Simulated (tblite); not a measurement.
# CH₈F₂O₂Si₃: frequency calculation

System: CH₈F₂O₂Si₃, SMILES FC(F)[SiH2]O[SiH2]O[SiH3].
Method: GFN2-xTB harmonic vibrations, gas phase (tblite 0.8.0).

It belongs to a series of runs on one base structure; here: H on Si replaced by CHF2.

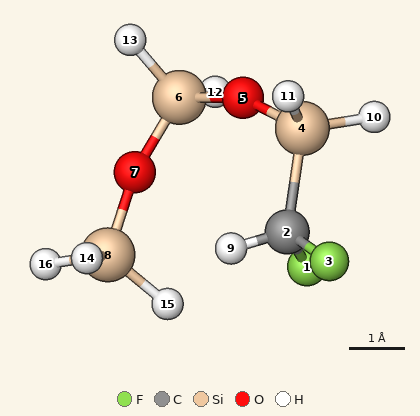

**Figure 1.** The structure as given in the input (ball-and-stick view, seen at a tilt; atoms are numbered from 1 in the order of the input). Bond lengths as drawn: C–F 1.37 Å, C–H 1.10 Å, C–Si 1.94 Å, H–Si 1.45 to 1.47 Å and O–Si 1.61 to 1.63 Å.

### Key numbers

```csv
quantity,value
outcome,converged
total energy,−795.5229 eV
zero-point energy,54.6650 kcal/mol
hardware,"1 CPU thread, shared host"
wall time,0.65 s
peak memory,0.18 GiB
```

### Input file
```
{"job": {"kind": "ir", "xc": "GFN2-xTB", "basis": "xTB"}, "charge": 0, "multiplicity": 1}
F     -0.792841    -0.105857    -1.991216
C     -1.529711     0.513629    -1.022653
F     -2.624197     1.019139    -1.662879
Si    -2.023551    -0.743790     0.365330
O     -0.690671    -1.116658     1.178751
Si     0.895912    -1.227395     1.551510
O      1.717656    -0.035474     0.854705
Si     2.181783     1.214263    -0.077564
H     -0.935605     1.375529    -0.685367
H     -2.532188    -1.946399    -0.281253
H     -2.928492    -0.050797     1.275563
H      1.371656    -2.488301     1.006622
H      0.951983    -1.016771     2.989100
H      1.429310     2.384270     0.384444
H      1.889777     0.885482    -1.468257
H      3.611581     1.348075     0.188903
```

The first line tells a small driver script what to run in tblite; the rest is the geometry in Å.

Command:
```bash
OMP_NUM_THREADS=1 python <driver script> task.json out
```

### The program's output
```
mode    cm-1     km/mol
  1      16.4      1.24
  2      36.4      1.58
  3      45.3      0.19
  4      54.6      0.23
  5      65.0      1.84
  6      77.3      9.83
  7     105.6      0.17
  8     131.5     11.05
  9     231.3      8.69
 10     276.2     35.85
 11     290.3      6.52
 12     466.5     38.13
 13     518.4     16.08
 14     536.7     29.72
 15     562.2     97.58
 16     582.0     29.42
 17     585.2     14.42
 18     599.9     99.73
 19     603.2     23.67
 20     613.2     48.98
 21     665.6     18.83
 22     725.3    188.22
 23     741.4    447.76
 24     766.9    423.55
 25     774.8    212.10
 26     782.0    236.72
 27     792.3    284.95
 28     821.2    175.82
 29     992.4     94.67
 30    1077.9    294.38
 31    1090.7    538.27
 32    1134.2    521.85
 33    1239.0     22.08
 34    1273.5      3.27
 35    2227.9    291.08
 36    2278.6    326.88
 37    2299.8     95.49
 38    2303.3    181.46
 39    2316.1    201.83
 40    2320.1    542.90
 41    2333.4    123.92
 42    2885.5     53.29
```

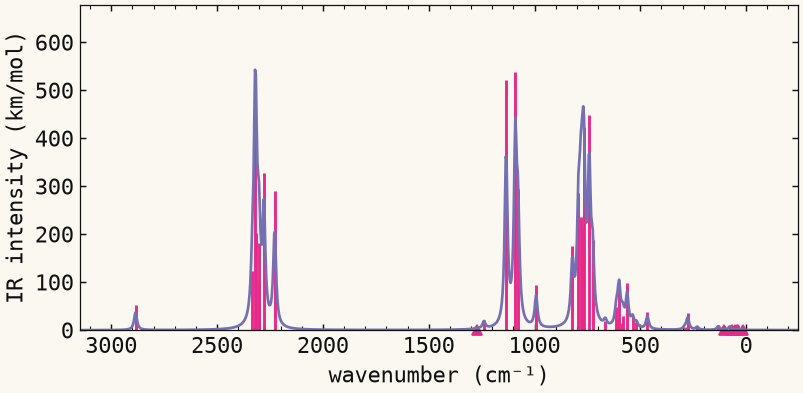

**Figure 2.** Harmonic infrared spectrum, unscaled: sticks (degenerate modes added up, dark ones marked on the axis) with a Lorentzian envelope of 16 cm⁻¹ full width, scaled to the tallest stick. 42 modes from 16 to 2886 cm⁻¹, none imaginary. The strongest line is at 2320 cm⁻¹ (543 km/mol).

Hardware used: one thread of Arm Neoverse V2. The machine was shared with other jobs.
